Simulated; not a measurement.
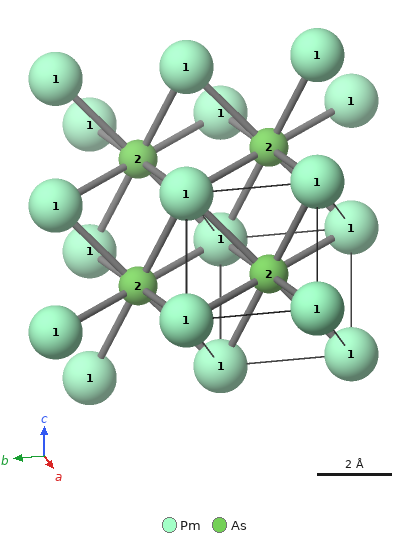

*The structure as given in the input (ball-and-stick view of the cell of the calculation, repeated 1 × 2 × 2, seen at an oblique angle; atoms are numbered from 1 in the order of the input). An atom can appear more than once, as a periodic image.*

Near neighbours in the periodic cell (some may lie outside the picture): Pm has 8 As at 3.19 Å; As has 8 Pm at 3.19 Å.

**Single-point calculation, with input and output: PmAs (part 1 of 2)**

PmAs (Pm-3m, 2 atoms in the cell), computed with DFT r2SCAN, scalar-relativistic, plane waves, PAW.

The structure was built on a prototype by a generator; it need not be a known phase. The run did not end well. Figures and captions count atoms from 1; the log counts them from 0 in places.

What the program printed
```
Warning: where an SCF of this run starts from atoms to list the orders of its open shells, Pm (site 0, from 0) starts with 4.20 μB on its 4f shell, in the place of the 4.00 μB that the deck gives it: an open f shell starts with all that it can hold by Hund's first rule. To start from spheres of the given moment, type scf.initial_density.shell_occupations: []
Pm: projections on atomic orbitals take those of the free atom [Kr 4d10] 4f5 5s2 5p6 5d0 6s2, of charge +0.00 (hamiltonian.pseudopotentials.projection_atoms); the dataset's partial waves leave at most 2.4e-5 of an orbital's norm unspanned inside its sphere
band count auto-derived: 23 (N_el = 30.0; filled up to band 15; 21 by the electrons, moments and atoms)
Engine: dft, aarch64-unknown-linux-gnu
Pseudopotentials: kind: paw
Pseudopotential: Pm, paw, valence charge 15, recommended cutoff 590 eV (normal), Pm.paw
Pseudopotential: As, paw, valence charge 15, recommended cutoff 500 eV (meta_gga), As.paw
Functional definition: r2SCAN
  parameter k0 = 0.174
  parameter k1 = 0.065
  parameter a1 = 4.9479
  exchange = r2scan_x(k0 = k0, k1 = k1, a1 = a1)
  correlation = r2scan_c
Crystal: 2 atoms, lattice volume = 49.910 Å³
Basis set: ecut = 600 eV, 1743 PW (Γ), exchange–correlation on 144×144×144 points (64 copies of the dense FFT grid, shifted against one another)
Bands: 23, of which v1, the nominal top of the filled ones, is band 15 counted from 1 (14 counted from 0)
Symmetry: 48 space group operations
Space group: Pm-3m (ITA 221), of the structure as read, at distance tolerance 3.7e-5 Å
Magnetic group: BNS 221.92 (UNI 1594), of the structure as read, at distance tolerance 3.7e-5 Å
k-points: 56 of 1000
Non-local potential: Pm, projectors of the file, l = 0: 3, l = 1: 3, l = 2: 3, l = 3: 4
Non-local potential: As, projectors of the file, l = 0: 2, l = 1: 2, l = 2: 3, l = 3: 1
PAW form: soft (Blöchl's): semilocal exchange-correlation on the pseudo side does not see the compensation charge
PAW frozen core: Pm, regenerated for the run's functional (the file was generated under x = pbe(κ = 0.804, μ = 0.2195149727645171), c = pbe(β = 0.06672455060314922))
PAW frozen core: As, regenerated for the run's functional (the file was generated under x = pbe(κ = 0.804, μ = 0.2195149727645171), c = pbe(β = 0.06672455060314922))
PAW one-centre angular grid: Pm, 2702 points (default); XC on 289 of its mesh's 879 points in the sphere
PAW one-centre angular grid: As, 590 points (default); XC on 160 Gauss nodes
Initial density: superposition of atomic densities (chi_scale 0.1, normalization cell)
Starting moments: Σ|m| = 4 μB on 1 of 2 sites
Initial wavefunctions: pseudopotential atomic-orbital guess
Functional: x = r2scan, c = r2scan; τ floored in thin density (d = 2e-4 eV/Å³)
iter 1 solved again at ethr=2.60e-3 eV; its pass at ethr=3.10e-3 eV (dr2=7.79e-1 eV) is discarded
SCF iter   1: F=—  HF=-12652.674057 eV  |F-HF|=—  |Δ(HF+E_count)|=         —  Δρ=3.64e-2 (↑3.64e-2 ↓1.79e-2)  dr2=7.73e-1  dr2_τ=4.75e-3  dr2_m=1.69e-1  M=4.151 μB ∫|m|=4.486 μB  β_m=1.00  ethr=2.60e-3  ⟨swp⟩=1.1  Hψ=12926  notcnv=0
Mixer restart at iter 1: flushing history
preconditioner: auto → Kerker (q_TF=auto, 2.506 Å⁻¹)  [metal: Δε(μ)=0.000 eV  Ē_g=11.233 eV  σ=0.050 eV  W_gap=0.00  n_scr=18 (ndim 8)  ℏωp=22.3 eV  f_vac=0.000  D(μ)=25.67/eV (n_scr^D=738)]
spin=Collinear: Kerker preconditioning applied to the charge; magnetization (m = ρ↑ − ρ↓) channel mixes plain (no charge-response kernel on spin).
SCF iter   2: F=—  HF=-12652.860612 eV  |F-HF|=—  |Δ(HF+E_count)|=         —  Δρ=7.69e-2 (↑7.69e-2 ↓1.74e-2)  dr2=5.79e-1  dr2_τ=3.12e-2  dr2_m=5.36e-1  M=4.077 μB ∫|m|=4.655 μB  β_m=1.00  ethr=2.58e-3  ⟨swp⟩=2.2  Hψ=3786  notcnv=0  defer=15
Mixer restart at iter 2: flushing history
SCF iter   3: F=—  HF=-12653.071387 eV  |F-HF|=—  |Δ(HF+E_count)|=         —  Δρ=7.73e-2 (↑7.73e-2 ↓3.13e-2)  dr2=5.00e-1  dr2_τ=4.88e-1  dr2_m=2.77e-1  M=4.094 μB ∫|m|=4.660 μB  β_m=1.00  ethr=1.93e-3  ⟨swp⟩=2.0  Hψ=3775  notcnv=0  defer=18
Mixer restart at iter 3: flushing history
SCF iter   4: F=—  HF=-12653.330270 eV  |F-HF|=—  |Δ(HF+E_count)|=   2.59e-1  Δρ=4.50e-2 (↑4.50e-2 ↓3.79e-2)  dr2=3.28e-1  dr2_τ=9.23e-1  dr2_m=6.18e-3  M=4.088 μB ∫|m|=4.646 μB  β_m=1.00  ethr=1.67e-3  ⟨swp⟩=2.0  Hψ=3288  notcnv=0  defer=19  κ⁻¹=1.0e0(r=1)
SCF iter   5: F=—  HF=-12653.769112 eV  |F-HF|=—  |Δ(HF+E_count)|=   4.39e-1  Δρ=3.18e-2 (↑3.18e-2 ↓2.95e-2)  dr2=2.07e-1  dr2_τ=3.15e-1  dr2_m=6.03e-4  M=4.079 μB ∫|m|=4.640 μB  β_m=1.00  ethr=1.09e-3  ⟨swp⟩=1.7  Hψ=3556  notcnv=0  defer=18  κ⁻¹=1.3e-1(r=2)
SCF iter   6: F=—  HF=-12654.287847 eV  |F-HF|=—  |Δ(HF+E_count)|=         —  Δρ=5.47e-3 (↑4.00e-3 ↓5.47e-3)  dr2=3.01e-2  dr2_τ=6.45e-4  dr2_m=5.48e-4  M=4.067 μB ∫|m|=4.614 μB  β_m=1.00  ethr=6.90e-4  ⟨swp⟩=2.1  Hψ=3987  notcnv=0  defer=26
Mixer restart at iter 6: flushing history
SCF iter   7: F=—  HF=-12654.293854 eV  |F-HF|=—  |Δ(HF+E_count)|=   6.01e-3  Δρ=3.55e-3 (↑3.50e-3 ↓3.55e-3)  dr2=1.94e-2  dr2_τ=1.69e-4  dr2_m=5.87e-6  M=4.070 μB ∫|m|=4.610 μB  β_m=1.00  ethr=1.00e-4  ⟨swp⟩=1.7  Hψ=3557  notcnv=0  defer=34  κ⁻¹=1.0e0(r=1)
SCF iter   8: F=—  HF=-12654.298941 eV  |F-HF|=—  |Δ(HF+E_count)|=   5.09e-3  Δρ=1.01e-3 (↑1.01e-3 ↓8.78e-4)  dr2=1.66e-3  dr2_τ=1.27e-5  dr2_m=2.42e-5  M=4.080 μB ∫|m|=4.606 μB  β_m=1.00  ethr=6.47e-5  ⟨swp⟩=2.0  Hψ=3991  notcnv=0  defer=42  κ⁻¹=3.7e-2(r=2)
SCF iter   9: F=—  HF=-12654.300214 eV  |F-HF|=—  |Δ(HF+E_count)|=   1.27e-3  Δρ=1.02e-3 (↑1.02e-3 ↓8.89e-4)  dr2=4.63e-4  dr2_τ=1.30e-5  dr2_m=3.96e-6  M=4.085 μB ∫|m|=4.607 μB  β_m=1.00  ethr=5.53e-6  ⟨swp⟩=2.0  Hψ=3214  notcnv=0  defer=42  κ⁻¹=3.0e-3(r=3)
SCF iter  10: F=—  HF=-12654.301373 eV  |F-HF|=—  |Δ(HF+E_count)|=   1.16e-3  Δρ=4.96e-4 (↑4.96e-4 ↓3.59e-4)  dr2=2.60e-4  dr2_τ=1.50e-6  dr2_m=4.63e-6  M=4.088 μB ∫|m|=4.612 μB  β_m=1.00  ethr=1.54e-6  ⟨swp⟩=2.0  Hψ=3143  notcnv=0  defer=42  κ⁻¹=1.5e-3(r=4)
SCF iter  11: F=—  HF=-12654.301697 eV  |F-HF|=—  |Δ(HF+E_count)|=   3.24e-4  Δρ=3.21e-4 (↑3.00e-4 ↓3.21e-4)  dr2=1.37e-4  dr2_τ=1.14e-6  dr2_m=4.87e-7  M=4.090 μB ∫|m|=4.615 μB  β_m=1.00  ethr=8.67e-7  ⟨swp⟩=2.0  Hψ=3312  notcnv=0  defer=42  κ⁻¹=6.7e-4(r=5)
SCF iter  12: F=—  HF=-12654.301856 eV  |F-HF|=—  |Δ(HF+E_count)|=   1.59e-4  Δρ=1.17e-4 (↑1.17e-4 ↓1.03e-4)  dr2=1.16e-5  dr2_τ=1.28e-7  dr2_m=6.51e-7  M=4.092 μB ∫|m|=4.614 μB  β_m=1.00  ethr=4.57e-7  ⟨swp⟩=2.0  Hψ=4407  notcnv=0  defer=42  κ⁻¹=1.7e-4(r=6)
SCF iter  13: F=—  HF=-12654.301877 eV  |F-HF|=—  |Δ(HF+E_count)|=   2.07e-5  Δρ=6.88e-5 (↑6.37e-5 ↓6.88e-5)  dr2=4.34e-6  dr2_τ=1.07e-7  dr2_m=9.62e-8  M=4.092 μB ∫|m|=4.614 μB  β_m=1.00  ethr=3.86e-8  ⟨swp⟩=2.0  Hψ=4281  notcnv=0  defer=42  κ⁻¹=1.8e-5(r=7)
SCF iter  14: F=—  HF=-12654.772375 eV  |F-HF|=—  |Δ(HF+E_count)|=         —  Δρ=1.44e-1 (↑1.44e-1 ↓2.40e-3)  dr2=4.25e-1  dr2_τ=4.74e-2  dr2_m=2.37e0  M=4.201 μB ∫|m|=4.787 μB  β_m=1.00  ethr=1.45e-8  ⟨swp⟩=2.0  Hψ=4296  notcnv=0  defer=42
Mixer restart at iter 14: flushing history
SCF iter  15: F=—  HF=-12652.987825 eV  |F-HF|=—  |Δ(HF+E_count)|=         —  Δρ=9.82e-3 (↑9.82e-3 ↓2.22e-3)  dr2=5.61e-2  dr2_τ=3.71e-4  dr2_m=8.41e-3  M=4.281 μB ∫|m|=4.855 μB  β_m=1.00  ethr=1.67e-4  ⟨swp⟩=3.0  Hψ=5802  notcnv=0  defer=44
Mixer restart at iter 15: flushing history
SCF iter  16: F=—  HF=-12653.040045 eV  |F-HF|=—  |Δ(HF+E_count)|=         —  Δρ=4.37e-2 (↑4.37e-2 ↓1.33e-3)  dr2=5.39e-2  dr2_τ=2.58e-3  dr2_m=2.20e-1  M=4.306 μB ∫|m|=4.885 μB  ethr=1.67e-4  ⟨swp⟩=2.5  Hψ=5625  notcnv=0  defer=60
Mixer restart at iter 16: flushing history
SCF iter  17: F=—  HF=-12654.301887 eV  |F-HF|=—  |Δ(HF+E_count)|=         —  Δρ=9.44e-5 (↑9.44e-5 ↓3.62e-5)  dr2=4.33e-6  dr2_τ=6.89e-8  dr2_m=1.07e-6  M=4.092 μB ∫|m|=4.615 μB  β_m=1.00  ethr=1.45e-8  ⟨swp⟩=3.8  Hψ=6647  notcnv=0  defer=33
SCF iter  18: F=—  HF=-12654.301887 eV  |F-HF|=—  |Δ(HF+E_count)|=   9.28e-8  Δρ=3.72e-5 (↑3.19e-5 ↓3.72e-5)  dr2=5.22e-7  dr2_τ=2.71e-8  dr2_m=3.26e-7  M=4.092 μB ∫|m|=4.615 μB  β_m=1.00  ethr=1.44e-8  ⟨swp⟩=1.0  Hψ=3473  notcnv=0  defer=36  κ⁻¹=1.0e0(r=1)
SCF iter  19: F=—  HF=-12654.301887 eV  |F-HF|=—  |Δ(HF+E_count)|=   6.21e-8  Δρ=1.70e-5 (↑1.63e-5 ↓1.70e-5)  dr2=3.13e-7  dr2_τ=3.18e-9  dr2_m=7.21e-9  M=4.092 μB ∫|m|=4.615 μB  β_m=1.00  ethr=1.74e-9  ⟨swp⟩=1.0  Hψ=2580  notcnv=0  defer=36  κ⁻¹=4.4e-2(r=2)
SCF iter  20: F=—  HF=-12654.301887 eV  |F-HF|=—  |Δ(HF+E_count)|=   4.24e-8  Δρ=9.49e-6 (↑8.65e-6 ↓9.49e-6)  dr2=1.20e-7  dr2_τ=1.68e-9  dr2_m=1.82e-9  M=4.092 μB ∫|m|=4.615 μB  β_m=1.00  ethr=1.04e-9  ⟨swp⟩=1.9  Hψ=2908  notcnv=0  defer=36  κ⁻¹=1.6e-3(r=3)
SCF iter  21: F=—  HF=-12654.301887 eV  |F-HF|=—  |Δ(HF+E_count)|=   4.00e-8  Δρ=9.23e-6 (↑9.23e-6 ↓4.48e-6)  dr2=4.50e-8  dr2_τ=7.50e-10  dr2_m=9.10e-9  M=4.092 μB ∫|m|=4.615 μB  β_m=1.00  ethr=4.02e-10  ⟨swp⟩=2.0  Hψ=3498  notcnv=0  defer=36  κ⁻¹=1.3e-4(r=4)
SCF iter  22: F=—  HF=-12654.301887 eV  |F-HF|=—  |Δ(HF+E_count)|=   1.65e-8  Δρ=4.45e-6 (↑4.45e-6 ↓1.97e-6)  dr2=1.33e-8  dr2_τ=2.04e-10  dr2_m=2.88e-9  M=4.092 μB ∫|m|=4.615 μB  β_m=1.00  ethr=1.50e-10  ⟨swp⟩=2.3  Hψ=3820  notcnv=0  defer=36  κ⁻¹=2.6e-5(r=5)
SCF iter  23: F=—  HF=-12654.301887 eV  |F-HF|=—  |Δ(HF+E_count)|=   3.36e-9  Δρ=3.09e-6 (↑3.09e-6 ↓1.48e-6)  dr2=7.71e-9  dr2_τ=1.12e-10  dr2_m=1.43e-9  M=4.092 μB ∫|m|=4.615 μB  β_m=1.00  ethr=4.45e-11  ⟨swp⟩=1.2  Hψ=2610  notcnv=0  defer=36  κ⁻¹=4.8e-6(r=6)
SCF iter  24: F=-12654.301887 eV  HF=-12654.301887 eV  |F-HF|=1.67e-8  |Δ(HF+E_count)|=   6.28e-9  Δρ=6.35e-6 (↑6.35e-6 ↓7.80e-7)  dr2=1.98e-8  dr2_τ=1.52e-10  dr2_m=4.83e-9  M=4.092 μB ∫|m|=4.615 μB  ethr=2.57e-11  ⟨swp⟩=2.2  Hψ=8560  notcnv=0
SCF 1 converged in 24 iterations: F = -12654.301887 eV  dr2 = 1.98e-8
  greatest PAW one-centre occupation: 0.999 electrons in one spin orbital (limit 2), on the As atom at site 1 (counted from 0), in its partial waves of l = 2
Symmetry: 16 space group operations
k-points: 126 of 1000
Initial density: read from a saved state, or passed on in memory by an earlier SCF of this step, an earlier step, the calling program or the single point that the run made first
Starting moments: Σ|m| = 4 μB on 1 of 2 sites; this step starts from the density that it was given
Initial wavefunctions: those read from a saved state, or passed on in memory by an earlier step or the calling program
iter 1 solved again at ethr=6.59e-11 eV; its pass at ethr=3.33e-6 eV (dr2=1.98e-8 eV) is discarded
SCF iter   1: F=—  HF=-12654.301887 eV  |F-HF|=—  |Δ(HF+E_count)|=         —  Δρ=6.35e-6 (↑6.35e-6 ↓7.80e-7)  dr2=1.98e-8  dr2_τ=1.52e-10  dr2_m=4.83e-9  M=4.092 μB ∫|m|=4.615 μB  ethr=6.59e-11  ⟨swp⟩=1.0  Hψ=30554  notcnv=0
preconditioner: auto → Kerker (q_TF=auto, 2.506 Å⁻¹)  [metal: Δε(μ)=0.002 eV  Ē_g=11.212 eV  σ=0.050 eV  W_gap=0.02  n_scr=18 (ndim 8)  ℏωp=22.3 eV  f_vac=0.000  D(μ)=7.68/eV (n_scr^D=122)]
spin=Collinear: Kerker preconditioning applied to the charge; magnetization (m = ρ↑ − ρ↓) channel mixes plain (no charge-response kernel on spin).
SCF iter   2: F=—  HF=-12654.321071 eV  |F-HF|=—  |Δ(HF+E_count)|=   1.92e-2  Δρ=3.97e-3 (↑3.97e-3 ↓5.92e-4)  dr2=2.47e-3  dr2_τ=5.08e-5  dr2_m=2.04e-3  M=4.141 μB ∫|m|=4.644 μB  ethr=3.33e-6  ⟨swp⟩=1.0  Hψ=27109  notcnv=0
SCF iter   3: F=—  HF=-12654.321357 eV  |F-HF|=—  |Δ(HF+E_count)|=   2.86e-4  Δρ=2.09e-4 (↑2.09e-4 ↓6.29e-5)  dr2=6.34e-6  dr2_τ=2.56e-7  dr2_m=5.44e-6  M=4.139 μB ∫|m|=4.638 μB  ethr=3.33e-6  ⟨swp⟩=1.0  Hψ=15290  notcnv=0
SCF iter   4: F=—  HF=-12654.321359 eV  |F-HF|=—  |Δ(HF+E_count)|=   2.60e-6  Δρ=2.20e-5 (↑2.20e-5 ↓2.61e-6)  dr2=1.56e-7  dr2_τ=1.53e-9  dr2_m=5.40e-8  M=4.140 μB ∫|m|=4.638 μB  ethr=4.15e-8  ⟨swp⟩=1.0  Hψ=12601  notcnv=0
SCF iter   5: F=-12654.321359 eV  HF=-12654.321359 eV  |F-HF|=1.05e-8  |Δ(HF+E_count)|=   6.41e-9  Δρ=7.18e-6 (↑7.18e-6 ↓1.05e-6)  dr2=1.48e-8  dr2_τ=1.36e-10  dr2_m=6.13e-9  M=4.140 μB ∫|m|=4.637 μB  ethr=3.33e-10  ⟨swp⟩=1.1  Hψ=12670  notcnv=0
SCF iter   6: F=-12654.321359 eV  HF=-12654.321359 eV  |F-HF|=1.05e-8  |Δ(HF+E_count)|=  8.55e-11  Δρ=7.18e-6 (↑7.18e-6 ↓1.05e-6)  dr2=1.48e-8  dr2_τ=1.37e-10  dr2_m=6.13e-9  M=4.140 μB ∫|m|=4.637 μB  ethr=4.92e-11  ⟨swp⟩=1.0  Hψ=16365  notcnv=0
SCF 2 converged in 6 iterations: F = -12654.321359 eV  dr2 = 1.48e-8
iter 1 solved again at ethr=4.90e-11 eV; its pass at ethr=3.10e-3 eV (dr2=1.47e-8 eV) is discarded
```

Time and hardware: the r2SCAN single point behind this (2 atoms in its input) was stopped at its time limit after 12 min of wall time on 2 threads of Arm Neoverse V2, with a peak memory of 2.3 GiB. The command was `dft run input.yaml --threads 2 --pin off --max-ram 2662MiB --backend cpu --events-out ev --progress --plain --runs-dir out`. The host was shared, so the time is rough. The program was a development build.
